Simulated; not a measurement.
# HfH2 (singlet): inputs that go wrong at distance Hf1–H2 = 3.530 Å

3 inputs are run for HfH2 (singlet) as typed; the log has to tell whether the result can be used and what must change.

The runs use an electronic-structure code, Gaussian basis; the settings change from run to run.

## Step 1: What is computed

The geometry derives from a PBE0/def2-TZVP stationary point (not a proven minimum). One bond is set to the value named and the two fragments are kept rigid. No spin-orbit coupling is included. Elements past krypton take def2 core potentials. Outer-core shells of the metal stay frozen.

3 atoms, charge 0, spin multiplicity 1.

Atoms are counted from 1 here; the program's logs count them from 0.

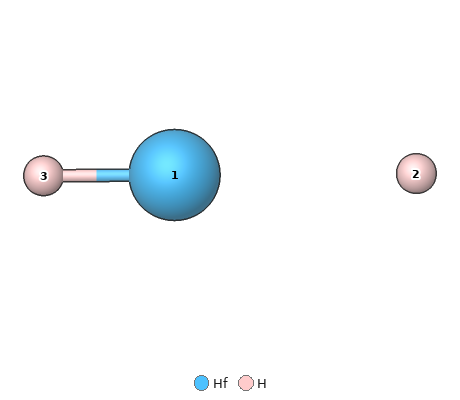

The geometry (hafnium blue, hydrogen pink); atoms are numbered from 1 in the order of the file.

## Step 2: Attempt 1

in.yaml

```yaml
crystal:
  periodic: [false, false, false]
  atoms:
    - {symbol: Hf, position_ang: [0.000000, 0.000000, 0.539400]}
    - {symbol: H, position_ang: [0.000000, 0.000000, -2.990600]}
    - {symbol: H, position_ang: [0.000000, 0.000000, 2.451200]}
basis:
  gaussian: {orbitals: def2-SVP}
correlation: {active_space: {window: {electrons: 2, orbitals: 2}, states: [{multiplicity: 2, weights: [-1, 1]}]}}
scf: {lower_state_search: off}
```

On the command line:

```
$ dft run in.yaml --threads 1 --pin off --events-out ev --progress --plain --max-ram 2393MiB
```

Output:

```text
Error: set 0 asks for 2 states and needs as many positive weights; it has [-1.0, 1.0]
```

Wall time 0.03 s (1 thread of AMD EPYC 9R45, shared host).

Diagnosis: The run was refused. The states' weights or spin are impossible. Fix: give positive weights and a multiplicity that fits. The input holds other settings too (mean of several states).

## Step 3: Attempt 2

in.yaml

```yaml
crystal:
  periodic: [false, false, false]
  atoms:
    - {symbol: Hf, position_ang: [0.000000, 0.000000, 0.539400]}
    - {symbol: H, position_ang: [0.000000, 0.000000, -2.990600]}
    - {symbol: H, position_ang: [0.000000, 0.000000, 2.451200]}
basis:
  gaussian: {orbitals: def2-SVP}
correlation: {method: sc_nevpt2, electrons: outside_noble_gas, active_space: {window: {electrons: 2, orbitals: 2}}}
accuracy: high
magnetization: {spin_polarized: true, initial_magnetization: 0}
```

The command is unchanged.

Output:

```text
Error: invalid value for `correlation.active_space`: it starts from restricted Hartree–Fock orbitals; set hamiltonian.xc: hf without magnetization.spin_polarized
```

Wall time 0.03 s (1 thread of AMD EPYC 9R45, shared host).

Diagnosis: The run was refused. An active space is asked on unrestricted orbitals. Cure: drop spin_polarized: true.

## Step 4: Attempt 3

in.yaml

```yaml
crystal:
  periodic: [false, false, false]
  atoms:
    - {symbol: Hf, position_ang: [0.000000, 0.000000, 0.539400]}
    - {symbol: H, position_ang: [0.000000, 0.000000, -2.990600]}
    - {symbol: H, position_ang: [0.000000, 0.000000, 2.451200]}
basis:
  gaussian: {orbitals: def2-mTZVP}
correlation: {active_space: {window: {electrons: 2, orbitals: 2}, places: [1, 2]}}
```

Launched as before.

Output:

```text
Error: invalid value for `correlation.active_space`: name one of window, places and ras
```

Run time: 0.03 s. Hardware: 1 thread of AMD EPYC 9R45, shared host.

Diagnosis: The run was refused. The active space is defined twice. Cure: keep one definition.

## Step 5: Summary

| attempt | level | ended | cause | time |
| --- | --- | --- | --- | --- |
| 1 | CASSCF(2,2)/def2-SVP | refused | the states' weights or spin are impossible | 0.03 s |
| 2 | NEVPT2(2,2)/def2-SVP | refused | an active space is asked on unrestricted orbitals | 0.03 s |
| 3 | CASSCF(2,2)/def2-mTZVP | refused | the active space is defined twice | 0.03 s |

3 refused.
